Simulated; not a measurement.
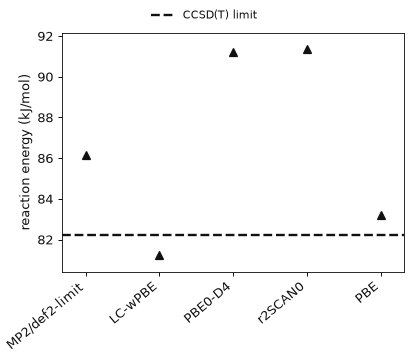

Electronic reaction energy of InH₂SeCl ([Cl][InH][SeH]) + CH₄O (CO) → CH₄ClInO (C[O][InH][Cl]) + H₂Se ([SeH2]) (SMILES in brackets) at several levels (functionals in def2-TZVPP unless a basis is named), isolated molecules at PBE0-D4 triple-zeta geometries, minima by their frequencies, no zero-point or thermal terms. The line is frozen-core CCSD(T) at the basis limit (MP2 extrapolated from triple and quadruple zeta, plus CCSD(T) less MP2 in a smaller set). No dispersion term is added to LC-wPBE, r2SCAN0 and PBE. Core potentials past Kr.

Q: What do zero-point energy and temperature add?

A: Zero-point change −12.0 kJ/mol; at 298.15 K and 1 bar the CCSD(T) limit plus thermal terms gives an enthalpy of reaction of 71.8 and a free energy of 72.6 kJ/mol (harmonic PBE0-D4 modes, ideal gas).

Q: Give the values.

A:
```csv
level,kJ/mol,less CCSD(T) limit
MP2/def2-limit,86.2,4.0
LC-wPBE,81.2,−1.0
PBE0-D4,91.2,9.0
r2SCAN0,91.4,9.1
PBE,83.2,1.0
CCSD(T) limit,82.2,0.0
```

Note: no scalar relativity up to krypton; outer-core shells are correlated without core-valence functions, which makes the correlated values less sure; spin-orbit coupling is left out, and with In it can shift these values; one conformer of each flexible molecule.
